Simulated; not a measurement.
# The network of Na₂Ca₃Mg₂Al₄Fe₂Si₁₂O₃₈ glass

A Na₂Ca₃Mg₂Al₄Fe₂Si₁₂O₃₈ glass at 2.77 g/cm³. 63 atoms were melted at 3000 K with Guillot and Sator's pair potential (2007) with the boron terms of Wang and co-workers (2018) and cooled to 300 K at 10 K/ps; the structure is a snapshot at 300 K.

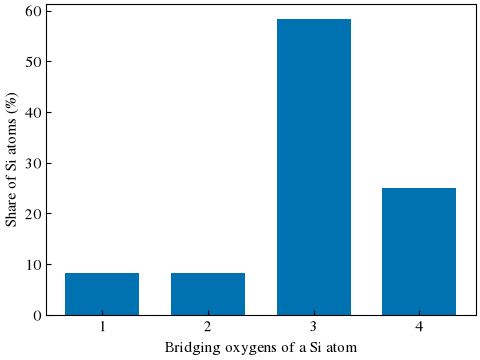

All 12 Si atoms have four oxygen neighbours. Bonds to Fe, Mg, Ca and Na aren't counted here. An oxygen bridges where it is bound to two or more Si or Al atoms: 26 of the 38 oxygens do, 12 hang on one such atom. On average a Si atom has 3.00 bridging oxygens. Neighbouring units (each a Si or Al atom with its oxygens) share one corner each, never an edge.

Unless a measurement is named, the values are calculated.

Run time: 6.7 min on 4 threads of Arm Neoverse V2, shared host (SCF and DOS, PBE, spin-polarised, Na2Ca3Mg2Al4Fe2Si12O38, 63 atoms, k-mesh 2×2×2, cutoff 420 eV).
